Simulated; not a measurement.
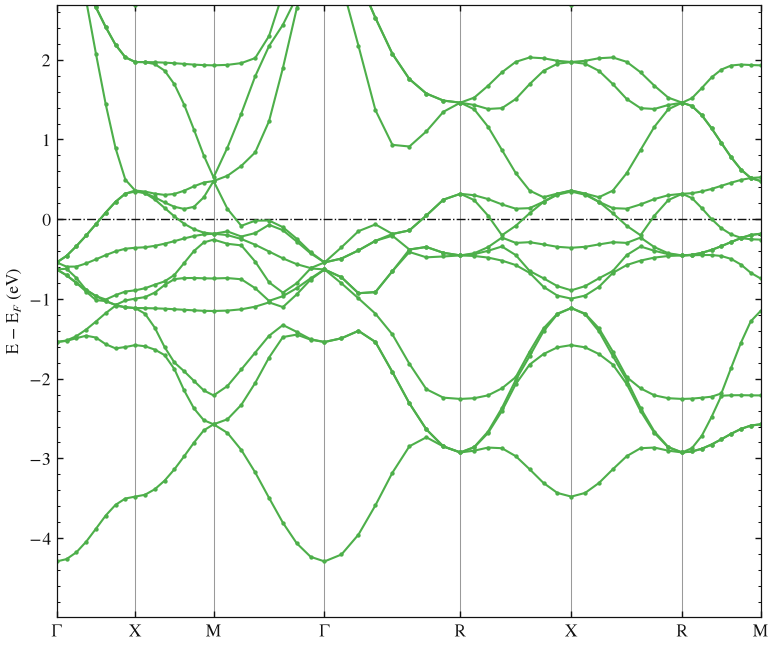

Band structure of Ca$_{3}$ReN, space group Pm-3m, 5 atoms in the cell, a structure borrowed from another compound. Level of theory: DFT with PBEsol, PAW plane waves, no spin polarisation, 7×7×7 k mesh. Energies are counted from the Fermi level. The path runs straight from each named point to the next.

A metal: 2 bands cross the Fermi level along this path. The last band that the electron count would fill rises to 0.35 eV above the Fermi level at X, leaving holes there, and the next band dips to 0.54 eV below it at Γ, holding electrons: an overlap of 0.89 eV. Bands cross the Fermi level on every line of the path. At X the nearest levels lie 0.36 eV below and 0.35 eV above the Fermi level.

The structure was built from a prototype or by substitution, so it need not be a known phase. Spin-orbit coupling is left out, which matters for Re.

The run behind this (5 atoms in its input) took 35 s of wall time on one thread (processor not recorded). The program was a development build.
